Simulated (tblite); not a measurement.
**Run report: C5H7B, geometry relaxation (part 1 of 2)**

C5H7B, SMILES BC1C=CC=C1, computed with GFN2-xTB geometry optimisation, gas phase (tblite 0.8.0).

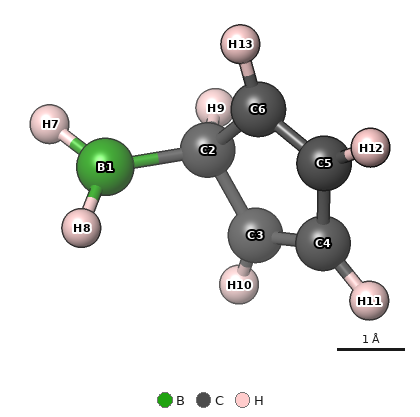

**Figure 1.** The starting structure (ball-and-stick view, seen at a tilt; atoms are numbered from 1 in the order of the input).

**The input**
```
{"job": {"kind": "relax", "xc": "GFN2-xTB", "basis": "xTB"}, "charge": 0, "multiplicity": 1}
B      1.891300    -0.322600    -0.271200
C      0.557100    -0.017100     0.522800
C     -0.465800    -1.055000     0.262800
C     -1.571400    -0.493700    -0.251100
C     -1.344100     0.938300    -0.333500
C     -0.130700     1.230900     0.096500
H      2.939100    -0.245100     0.271100
H      1.881000    -0.784900    -1.344700
H      0.754700    -0.000200     1.644700
H     -0.350800    -2.110400     0.452100
H     -2.483600    -1.044400    -0.531100
H     -2.039100     1.704600    -0.711200
H      0.357900     2.200000     0.175100
```

The first line tells a small driver script what to run in tblite; the rest is the geometry in Å.

Run as:
```bash
OMP_NUM_THREADS=1 python <driver script> task.json out
```

**What the program printed**
```
step      E/eV     max force
  0    -420.17369    1.888
  1    -420.23926    1.366
  2    -420.26663    0.388
  3    -420.27872    0.335
  4    -420.29298    0.409
  5    -420.29821    0.257
  6    -420.30295    0.190
  7    -420.30764    0.255
  8    -420.31086    0.163
  9    -420.31233    0.134
 10    -420.31387    0.154
 11    -420.31615    0.267
 12    -420.31930    0.291
 13    -420.32271    0.175
 14    -420.32612    0.202
 15    -420.33026    0.242
 16    -420.33669    0.431
 17    -420.34515    0.471
 18    -420.35216    0.275
 19    -420.35671    0.165
 20    -420.35936    0.190
 21    -420.36217    0.257
 22    -420.36626    0.231
 23    -420.37045    0.144
 24    -420.37422    0.156
 25    -420.37768    0.188
 26    -420.38201    0.210
 27    -420.38720    0.223
 28    -420.39305    0.230
 29    -420.39962    0.374
 30    -420.41186    0.650
 31    -420.42701    0.702
 32    -420.46617    0.506
 33    -420.48086    0.408
 34    -420.49609    0.433
 35    -420.50564    0.254
 36    -420.51053    0.169
 37    -420.51390    0.152
 38    -420.51530    0.131
 39    -420.51796    0.111
 40    -420.51936    0.079
 41    -420.52004    0.070
 42    -420.52040    0.054
 43    -420.52076    0.043
 44    -420.52112    0.046
 45    -420.52143    0.045
 46    -420.52164    0.037
 47    -420.52176    0.031
 48    -420.52187    0.035
 49    -420.52197    0.031
 50    -420.52204    0.024
 51    -420.52208    0.015
 52    -420.52210    0.011
 53    -420.52213    0.019
 54    -420.52217    0.020
 55    -420.52220    0.015
 56    -420.52222    0.013
 57    -420.52224    0.011
 58    -420.52226    0.011
 59    -420.52228    0.011
 60    -420.52230    0.009
```

**Trajectory as extended XYZ (Å, eV, eV/Å), 36 of the 61 frames kept, from step=0 to step=60**
```
13
Properties=species:S:1:pos:R:3:forces:R:3 step=0 energy=-420.17369
B     1.8913   -0.3226   -0.2712    0.4020  -0.2200   0.2450
C     0.5571   -0.0171    0.5228    0.7240  -0.3980   1.4180
C    -0.4658   -1.0550    0.2628   -0.5500  -0.3660  -0.1520
C    -1.5714   -0.4937   -0.2511   -0.5030   0.0240  -0.1620
C    -1.3441    0.9383   -0.3335   -1.6360   0.3080  -0.8910
C    -0.1307    1.2309    0.0965    1.3370   0.4860   0.5000
H     2.9391   -0.2451    0.2711   -0.2370   0.1420  -0.1130
H     1.8810   -0.7849   -1.3447   -0.1880   0.1880  -0.0520
H     0.7547   -0.0002    1.6447   -0.0670   0.1460  -1.1160
H    -0.3508   -2.1104    0.4521    0.2070   0.1380   0.0500
H    -2.4836   -1.0444   -0.5311    0.5890   0.6230   0.1420
H    -2.0391    1.7046   -0.7112    0.2050  -0.7340   0.2190
H     0.3579    2.2000    0.1751   -0.2820  -0.3360  -0.0870
13
Properties=species:S:1:pos:R:3:forces:R:3 step=2 energy=-420.26663
B     1.8995   -0.3288   -0.2650   -0.0230  -0.1910   0.1320
C     0.5693   -0.0275    0.5490   -0.1560  -0.2550  -0.2480
C    -0.4774   -1.0592    0.2601   -0.1130   0.0620   0.0610
C    -1.5799   -0.4880   -0.2544    0.1490   0.2220   0.0260
C    -1.3572    0.9415   -0.3447    0.2680  -0.0240  -0.0370
C    -0.1198    1.2300    0.1020    0.0420  -0.2040   0.0780
H     2.9348   -0.2410    0.2689    0.0580   0.1380   0.0100
H     1.8757   -0.7793   -1.3456   -0.1700   0.1970   0.0130
H     0.7546    0.0034    1.6226    0.1220   0.0940   0.0580
H    -0.3456   -2.1085    0.4535    0.0910   0.0150   0.0320
H    -2.4721   -1.0301   -0.5287    0.0160   0.2830  -0.0530
H    -2.0398    1.6911   -0.7087   -0.1710  -0.2260  -0.0290
H     0.3537    2.1968    0.1734   -0.1150  -0.1120  -0.0430
13
Properties=species:S:1:pos:R:3:forces:R:3 step=3 energy=-420.27872
B     1.9000   -0.3333   -0.2617   -0.0530  -0.1600   0.0790
C     0.5676   -0.0337    0.5473   -0.0610  -0.1400  -0.1360
C    -0.4810   -1.0581    0.2609   -0.0020  -0.1130   0.1070
C    -1.5780   -0.4826   -0.2543    0.0090   0.0370  -0.0160
C    -1.3513    0.9410   -0.3458   -0.0740   0.0750  -0.1410
C    -0.1199    1.2248    0.1035    0.3160   0.0170   0.1090
H     2.9354   -0.2379    0.2688    0.0680   0.1270   0.0220
H     1.8718   -0.7748   -1.3455   -0.1480   0.1740   0.0100
H     0.7569    0.0057    1.6211    0.1000   0.0630   0.0440
H    -0.3432   -2.1081    0.4544    0.0410   0.0490   0.0160
H    -2.4704   -1.0229   -0.5295   -0.0090   0.2740  -0.0610
H    -2.0436    1.6855   -0.7092   -0.0810  -0.2380  -0.0010
H     0.3512    2.1949    0.1724   -0.1040  -0.1660  -0.0300
13
Properties=species:S:1:pos:R:3:forces:R:3 step=5 energy=-420.29821
B     1.8998   -0.3494   -0.2519   -0.0160  -0.0090  -0.0090
C     0.5654   -0.0505    0.5455    0.0660   0.0990   0.0890
C    -0.4898   -1.0611    0.2667    0.1610  -0.1610   0.1200
C    -1.5737   -0.4725   -0.2549   -0.1090  -0.1530  -0.0590
C    -1.3402    0.9427   -0.3531   -0.0980  -0.0090  -0.0280
C    -0.1100    1.2138    0.1079    0.1290   0.1090  -0.0880
H     2.9389   -0.2252    0.2694    0.0090   0.0670   0.0020
H     1.8566   -0.7573   -1.3453   -0.0790   0.0840  -0.0310
H     0.7659    0.0125    1.6166    0.0460  -0.0230   0.0730
H    -0.3369   -2.1068    0.4572   -0.0610  -0.0540   0.0190
H    -2.4692   -0.9949   -0.5348   -0.1490   0.1370  -0.0980
H    -2.0556    1.6639   -0.7108    0.0050  -0.0670  -0.0200
H     0.3443    2.1855    0.1698    0.0970  -0.0210   0.0300
13
Properties=species:S:1:pos:R:3:forces:R:3 step=7 energy=-420.30764
B     1.8990   -0.3581   -0.2471    0.0300   0.1140  -0.0230
C     0.5678   -0.0533    0.5502    0.0020   0.0280   0.0970
C    -0.4892   -1.0674    0.2750    0.0360   0.0080   0.0190
C    -1.5709   -0.4773   -0.2561   -0.0430  -0.0140  -0.0240
C    -1.3364    0.9400   -0.3569    0.1560  -0.1350   0.0870
C    -0.1006    1.2119    0.1027   -0.2070  -0.0810  -0.1250
H     2.9410   -0.2136    0.2695   -0.0490   0.0100  -0.0420
H     1.8426   -0.7418   -1.3476   -0.0350   0.0350  -0.0360
H     0.7742    0.0146    1.6202    0.0080  -0.0200   0.0650
H    -0.3374   -2.1127    0.4608   -0.0480  -0.0870   0.0460
H    -2.4809   -0.9712   -0.5453   -0.0480   0.0330  -0.0500
H    -2.0624    1.6485   -0.7138    0.0310   0.0140  -0.0380
H     0.3487    2.1808    0.1706    0.1670   0.0960   0.0250
13
Properties=species:S:1:pos:R:3:forces:R:3 step=9 energy=-420.31233
B     1.8987   -0.3555   -0.2469   -0.0380   0.1230  -0.0360
C     0.5689   -0.0524    0.5567   -0.0460  -0.0570   0.0170
C    -0.4878   -1.0712    0.2801   -0.0440  -0.0080  -0.0040
C    -1.5701   -0.4834   -0.2570    0.0000   0.0350   0.0090
C    -1.3337    0.9333   -0.3572    0.0550  -0.0220  -0.0030
C    -0.0989    1.2111    0.0960   -0.0190  -0.0390   0.0490
H     2.9401   -0.2073    0.2674   -0.0240   0.0010  -0.0460
H     1.8338   -0.7320   -1.3505   -0.0150   0.0370  -0.0070
H     0.7787    0.0144    1.6268   -0.0200   0.0010   0.0250
H    -0.3409   -2.1199    0.4651   -0.0270   0.0040   0.0460
H    -2.4901   -0.9581   -0.5537    0.0590  -0.0240  -0.0040
H    -2.0622    1.6406   -0.7169    0.0670  -0.0140  -0.0290
H     0.3590    2.1807    0.1722    0.0510  -0.0370  -0.0180
13
Properties=species:S:1:pos:R:3:forces:R:3 step=10 energy=-420.31387
B     1.8975   -0.3504   -0.2482   -0.0670   0.0880  -0.0330
C     0.5680   -0.0533    0.5595   -0.0360  -0.0570  -0.0020
C    -0.4884   -1.0727    0.2814   -0.0370  -0.0300   0.0130
C    -1.5701   -0.4846   -0.2570    0.0090   0.0180   0.0140
C    -1.3318    0.9305   -0.3573   -0.0230   0.0470  -0.0490
C    -0.0990    1.2102    0.0953    0.1060   0.0020   0.1120
H     2.9389   -0.2056    0.2654   -0.0090   0.0140  -0.0410
H     1.8310   -0.7283   -1.3517   -0.0160   0.0480  -0.0010
H     0.7792    0.0142    1.6297   -0.0280  -0.0030   0.0040
H    -0.3431   -2.1221    0.4679   -0.0250   0.0310   0.0420
H    -2.4911   -0.9554   -0.5563    0.0630  -0.0400   0.0010
H    -2.0596    1.6382   -0.7186    0.0650  -0.0180  -0.0310
H     0.3641    2.1798    0.1722   -0.0020  -0.0990  -0.0300
13
Properties=species:S:1:pos:R:3:forces:R:3 step=12 energy=-420.31930
B     1.8887   -0.3274   -0.2542   -0.0820  -0.0670   0.0010
C     0.5629   -0.0619    0.5710    0.0320  -0.0140  -0.0100
C    -0.4935   -1.0795    0.2882    0.0130  -0.0380   0.0690
C    -1.5693   -0.4870   -0.2565    0.0240  -0.0260   0.0010
C    -1.3222    0.9231   -0.3602   -0.1250   0.1430  -0.0950
C    -0.0944    1.2037    0.0996    0.2450   0.0560   0.1460
H     2.9336   -0.1967    0.2544    0.0000   0.0660  -0.0350
H     1.8178   -0.7090   -1.3565   -0.0290   0.0820  -0.0080
H     0.7798    0.0131    1.6400   -0.0360  -0.0490  -0.0220
H    -0.3525   -2.1288    0.4815   -0.0270   0.0510   0.0310
H    -2.4910   -0.9465   -0.5665    0.0370  -0.0890   0.0070
H    -2.0473    1.6276   -0.7285    0.0320   0.0410  -0.0570
H     0.3830    2.1697    0.1701   -0.0830  -0.1570  -0.0280
13
Properties=species:S:1:pos:R:3:forces:R:3 step=14 energy=-420.32612
B     1.8727   -0.3017   -0.2611    0.0040  -0.1970   0.0430
C     0.5576   -0.0766    0.5873    0.0580   0.0250   0.0250
C    -0.5011   -1.0887    0.3021    0.0270   0.0390   0.0610
C    -1.5661   -0.4885   -0.2562    0.0230  -0.0120  -0.0230
C    -1.3073    0.9191   -0.3673   -0.0200   0.0340  -0.0100
C    -0.0819    1.1921    0.1117   -0.0070  -0.0090  -0.0390
H     2.9252   -0.1784    0.2359   -0.0230   0.1100  -0.0360
H     1.7958   -0.6748   -1.3644   -0.0550   0.0920  -0.0470
H     0.7789    0.0078    1.6528   -0.0050  -0.1110   0.0270
H    -0.3670   -2.1359    0.5035   -0.0330   0.0110   0.0310
H    -2.4873   -0.9390   -0.5803    0.0280  -0.1090   0.0210
H    -2.0297    1.6166   -0.7475    0.0230   0.1290  -0.0760
H     0.4057    2.1484    0.1658   -0.0210  -0.0010   0.0240
13
Properties=species:S:1:pos:R:3:forces:R:3 step=15 energy=-420.33026
B     1.8631   -0.2923   -0.2640    0.0550  -0.2080   0.0500
C     0.5559   -0.0850    0.5973    0.0280   0.0260   0.0430
C    -0.5051   -1.0928    0.3120    0.0060   0.0770   0.0230
C    -1.5634   -0.4893   -0.2567    0.0130   0.0110  -0.0290
C    -1.2992    0.9183   -0.3719    0.0650  -0.0640   0.0450
C    -0.0742    1.1850    0.1184   -0.1810  -0.0540  -0.1520
H     2.9196   -0.1644    0.2239   -0.0280   0.1140  -0.0310
H     1.7815   -0.6521   -1.3704   -0.0690   0.0780  -0.0650
H     0.7780    0.0014    1.6609    0.0250  -0.1260   0.0650
H    -0.3764   -2.1394    0.5174   -0.0330  -0.0090   0.0330
H    -2.4836   -0.9383   -0.5875    0.0400  -0.0980   0.0320
H    -2.0185    1.6141   -0.7610    0.0450   0.1390  -0.0670
H     0.4178    2.1353    0.1638    0.0350   0.1140   0.0530
13
Properties=species:S:1:pos:R:3:forces:R:3 step=17 energy=-420.34515
B     1.8292   -0.2700   -0.2728    0.0990  -0.1070   0.0210
C     0.5504   -0.1132    0.6368   -0.0830   0.0100   0.0320
C    -0.5193   -1.1051    0.3502   -0.0770   0.1010  -0.1120
C    -1.5531   -0.4941   -0.2598   -0.0260   0.0490  -0.0130
C    -1.2716    0.9121   -0.3891    0.2080  -0.2350   0.0950
C    -0.0512    1.1598    0.1351   -0.3620  -0.0770  -0.2920
H     2.8973   -0.1044    0.1767   -0.0260   0.0790  -0.0030
H     1.7231   -0.5621   -1.3973   -0.1010   0.0050  -0.0230
H     0.7761   -0.0327    1.6973    0.1080  -0.1090   0.0940
H    -0.4154   -2.1512    0.5719   -0.0280   0.0000   0.0290
H    -2.4662   -0.9458   -0.6115    0.0620  -0.0420   0.0540
H    -1.9689    1.6144   -0.8155    0.1480   0.0350   0.0150
H     0.4651    2.0927    0.1601    0.0770   0.2890   0.1030
13
Properties=species:S:1:pos:R:3:forces:R:3 step=19 energy=-420.35671
B     1.8110   -0.2660   -0.2775   -0.0090   0.0610   0.0000
C     0.5450   -0.1268    0.6611   -0.0530  -0.0010  -0.0180
C    -0.5293   -1.1093    0.3693   -0.0160  -0.0030  -0.0700
C    -1.5486   -0.4982   -0.2627   -0.0470   0.0110  -0.0060
C    -1.2557    0.9024   -0.3999    0.0870  -0.0720  -0.0520
C    -0.0425    1.1477    0.1350    0.0430   0.0140  -0.0380
H     2.8821   -0.0619    0.1473   -0.0210   0.0210   0.0120
H     1.6824   -0.5070   -1.4143   -0.0900  -0.0620   0.0610
H     0.7794   -0.0630    1.7238    0.0910  -0.0370  -0.0420
H    -0.4424   -2.1551    0.6065   -0.0190   0.0410   0.0110
H    -2.4516   -0.9600   -0.6215   -0.0170  -0.0070   0.0200
H    -1.9268    1.6203   -0.8486    0.1350  -0.0820   0.0480
H     0.4926    2.0774    0.1637   -0.0820   0.1170   0.0740
13
Properties=species:S:1:pos:R:3:forces:R:3 step=21 energy=-420.36217
B     1.8052   -0.2622   -0.2783   -0.0880   0.0940  -0.0130
C     0.5408   -0.1306    0.6676    0.0620  -0.0110  -0.0300
C    -0.5332   -1.1106    0.3706    0.0360  -0.0320   0.0290
C    -1.5500   -0.4997   -0.2643    0.0220  -0.0410  -0.0170
C    -1.2450    0.8939   -0.4068   -0.0090   0.0720  -0.0920
C    -0.0367    1.1453    0.1310    0.2210   0.0360   0.1270
H     2.8764   -0.0468    0.1399   -0.0190   0.0100   0.0090
H     1.6629   -0.4945   -1.4154   -0.0570  -0.0790   0.0620
H     0.7877   -0.0750    1.7290    0.0360  -0.0130  -0.0870
H    -0.4517   -2.1542    0.6175   -0.0120   0.0210   0.0060
H    -2.4499   -0.9630   -0.6237   -0.0660  -0.0050  -0.0060
H    -1.9057    1.6161   -0.8554    0.0250  -0.0140  -0.0300
H     0.4949    2.0818    0.1706   -0.1520  -0.0370   0.0410
13
Properties=species:S:1:pos:R:3:forces:R:3 step=22 energy=-420.36626
B     1.7928   -0.2490   -0.2814   -0.0880   0.0820  -0.0300
C     0.5371   -0.1393    0.6785    0.1160  -0.0140  -0.0240
C    -0.5385   -1.1145    0.3774    0.0560  -0.0260   0.0800
C    -1.5492   -0.5020   -0.2663    0.0800  -0.0460  -0.0380
C    -1.2285    0.8858   -0.4167   -0.0410   0.1060  -0.0620
C    -0.0248    1.1387    0.1332    0.1820   0.0110   0.1420
H     2.8673   -0.0259    0.1267   -0.0470   0.0130  -0.0010
H     1.6358   -0.4733   -1.4180   -0.0340  -0.0920   0.0560
H     0.7959   -0.0891    1.7364    0.0140  -0.0090  -0.0720
H    -0.4657   -2.1555    0.6355   -0.0060  -0.0020   0.0010
H    -2.4481   -0.9647   -0.6301   -0.0550   0.0190  -0.0070
H    -1.8797    1.6102   -0.8699   -0.0330   0.0430  -0.0820
H     0.5013    2.0791    0.1770   -0.1440  -0.0850   0.0380
13
Properties=species:S:1:pos:R:3:forces:R:3 step=24 energy=-420.37422
B     1.7548   -0.2067   -0.2932   -0.0350   0.0280  -0.0420
C     0.5322   -0.1658    0.7091    0.0670  -0.0040   0.0110
C    -0.5509   -1.1256    0.4024    0.0440   0.0220   0.0710
C    -1.5407   -0.5082   -0.2740    0.1420  -0.0020  -0.0640
C    -1.1852    0.8694   -0.4423   -0.0470   0.0310   0.0540
C     0.0080    1.1168    0.1468   -0.0780  -0.0560  -0.0050
H     2.8384    0.0313    0.0877   -0.1040   0.0390  -0.0170
H     1.5639   -0.4170   -1.4254   -0.0030  -0.1300   0.0010
H     0.8147   -0.1269    1.7569    0.0300  -0.0120   0.0200
H    -0.5043   -2.1609    0.6858    0.0090  -0.0270  -0.0140
H    -2.4409   -0.9681   -0.6480    0.0530   0.1000   0.0170
H    -1.8131    1.5996   -0.9168   -0.0420   0.0600  -0.1070
H     0.5188    2.0624    0.1933   -0.0350  -0.0490   0.0760
13
Properties=species:S:1:pos:R:3:forces:R:3 step=26 energy=-420.38201
B     1.7161   -0.1638   -0.3079   -0.0160  -0.0500  -0.0320
C     0.5323   -0.1890    0.7360   -0.1080   0.0320   0.0740
C    -0.5574   -1.1340    0.4282   -0.0050   0.0240  -0.0350
C    -1.5226   -0.5141   -0.2868    0.0560   0.0450  -0.0110
C    -1.1493    0.8569   -0.4633   -0.0270  -0.0500   0.0800
C     0.0349    1.0947    0.1595   -0.1850  -0.0170  -0.0970
H     2.8029    0.0858    0.0525   -0.0780   0.0890  -0.0280
H     1.4973   -0.3839   -1.4295    0.0220  -0.1580  -0.0930
H     0.8373   -0.1627    1.7741    0.0640   0.0040   0.0890
H    -0.5382   -2.1659    0.7289    0.0320  -0.0120  -0.0310
H    -2.4305   -0.9639   -0.6612    0.1460   0.1080   0.0090
H    -1.7528    1.5936   -0.9664    0.0180  -0.0340  -0.0350
H     0.5257    2.0468    0.2180    0.0820   0.0210   0.1120
13
Properties=species:S:1:pos:R:3:forces:R:3 step=27 energy=-420.38720
B     1.6959   -0.1430   -0.3167   -0.0310  -0.0980  -0.0280
C     0.5325   -0.1977    0.7484   -0.1850   0.0520   0.1130
C    -0.5578   -1.1368    0.4393   -0.0200  -0.0030  -0.0740
C    -1.5096   -0.5168   -0.2954   -0.0460   0.0630   0.0380
C    -1.1348    0.8512   -0.4719   -0.0060  -0.0470   0.0350
C     0.0453    1.0850    0.1638   -0.1220   0.0540  -0.0550
H     2.7813    0.1134    0.0372   -0.0350   0.1200  -0.0430
H     1.4660   -0.3832   -1.4304    0.0390  -0.1580  -0.1340
H     0.8532   -0.1802    1.7811    0.0600   0.0240   0.0910
H    -0.5522   -2.1675    0.7459    0.0490  -0.0020  -0.0390
H    -2.4229   -0.9572   -0.6652    0.1420   0.0570  -0.0290
H    -1.7240    1.5909   -0.9914    0.0340  -0.0900   0.0130
H     0.5228    2.0424    0.2376    0.1210   0.0290   0.1130
13
Properties=species:S:1:pos:R:3:forces:R:3 step=29 energy=-420.39962
B     1.6469   -0.1046   -0.3404   -0.1250  -0.1530  -0.0340
C     0.5254   -0.2059    0.7772   -0.1550   0.0430   0.1650
C    -0.5538   -1.1404    0.4554    0.0030  -0.0500  -0.0030
C    -1.4780   -0.5187   -0.3144   -0.2710   0.0770   0.1170
C    -1.1098    0.8402   -0.4871    0.0870   0.0690  -0.1080
C     0.0609    1.0714    0.1718    0.2430   0.2080   0.1940
H     2.7258    0.1786    0.0063    0.0280   0.1540  -0.1130
H     1.4066   -0.4237   -1.4350    0.0790  -0.0850  -0.0630
H     0.8978   -0.2141    1.7945   -0.0260   0.0780  -0.0200
H    -0.5730   -2.1688    0.7700    0.0840   0.0060  -0.0520
H    -2.3978   -0.9349   -0.6721   -0.0530  -0.1640  -0.1990
H    -1.6642    1.5809   -1.0436   -0.0160  -0.1350   0.0640
H     0.5088    2.0405    0.2997    0.1210  -0.0480   0.0520
13
Properties=species:S:1:pos:R:3:forces:R:3 step=31 energy=-420.42701
B     1.5161    0.0020   -0.3949   -0.2220  -0.0170   0.0130
C     0.4927   -0.2469    0.8744   -0.0940   0.2120  -0.0150
C    -0.5681   -1.1605    0.5123    0.0580   0.1570   0.1090
C    -1.4312   -0.5220   -0.3405   -0.1580   0.1270   0.2320
C    -1.0165    0.8040   -0.5390   -0.0660   0.0970  -0.0320
C     0.1267    1.0267    0.2107    0.6430   0.0160   0.2800
H     2.6032    0.3573   -0.1033   -0.1920  -0.0240  -0.2000
H     1.2401   -0.4086   -1.4640    0.2450  -0.0900   0.2400
H     0.9781   -0.3043    1.8490   -0.1750   0.0820  -0.3840
H    -0.6492   -2.1804    0.8685    0.0930   0.2320  -0.1950
H    -2.3449   -0.9129   -0.7221   -0.1960  -0.3280  -0.3460
H    -1.4923    1.5421   -1.1795    0.0730  -0.3030   0.2240
H     0.5407    2.0039    0.4107   -0.0090  -0.1600   0.0730
```

The GFN2-xTB geometry optimisation behind this (13 atoms in its input) took 0.42 s of wall time on one thread of Arm Neoverse N1, with a peak memory of 0.18 GiB. The host was shared with other jobs.
